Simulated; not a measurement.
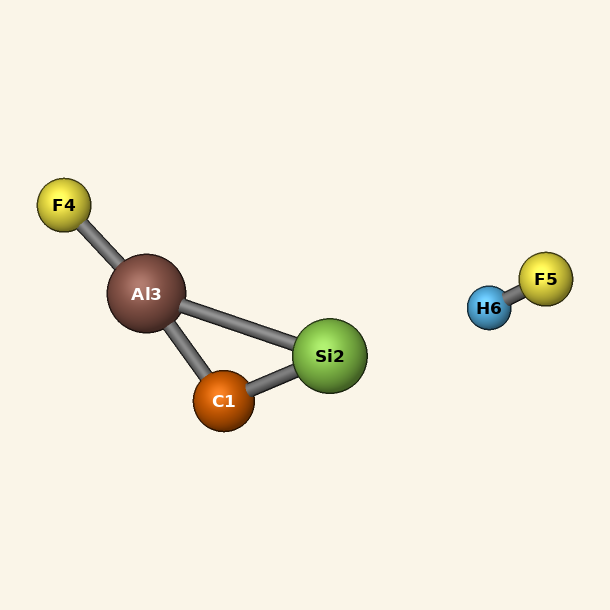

The questions are on Mulliken charges. Computed geometry: PBE0-D4/def2-TZVP optimisation. No frequency run is at hand to confirm it as a minimum. Level of theory: RKS PBE0-D4/def2-TZVP.

### Which atom carries the highest charge (most positive or least negative)?

Al3 (0.53 e).

### And the lowest?

F5 (−0.41 e).

List the Mulliken charges.

| atom | value (e) |
| --- | --- |
| C1 | −0.19 |
| Si2 | −0.04 |
| Al3 | 0.53 |
| F4 | −0.27 |
| F5 | −0.41 |
| H6 | 0.38 |

Mulliken values depend strongly on the basis set and can even reverse the polarity of a bond.

Time and hardware: the PBE0-D4/def2-TZVP run behind this (6 atoms in its input) took 80 s of wall time on 2 threads of Arm Neoverse V2. The host was shared, and the program was a development build.
